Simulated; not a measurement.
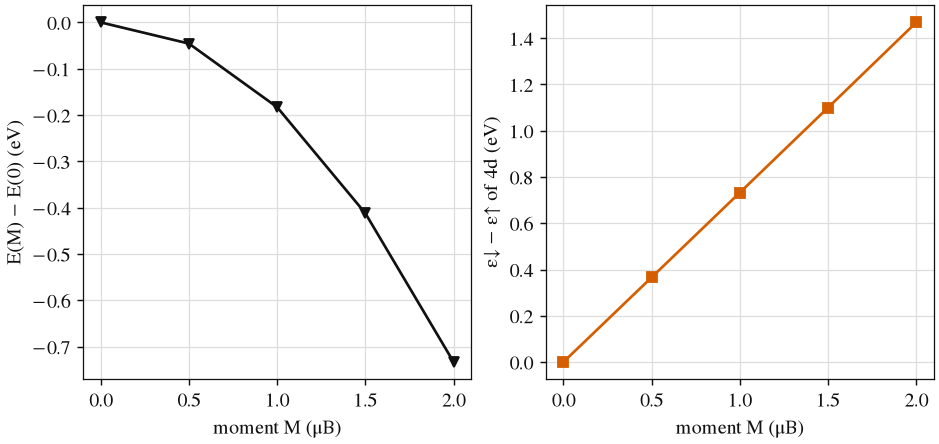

For Pd²⁺ in [Kr] 4d8, the spin moment of the 4d shell is fixed at a series of values. Computed with the in-house radial solver: scalar-relativistic Kohn-Sham, PBE, spin-polarised, spherical densities, finite nucleus. The plot shows the energy and the exchange splitting.

Q: Describe both curves.

A: The energy falls with the moment, to −0.733 eV at M = 2 μB, the largest moment run, in line with Hund's first rule (at fractional spins the functional's fractional-spin error adds to the fall). A fit E = −I M²/4 gives an exchange integral I of about 0.73 eV, and the exchange splitting grows nearly in proportion to M, to 1.47 eV (0.73 eV per μB).

Run times: 5 timed runs behind this took 0.17 s of wall time each, on one thread (processor not recorded).
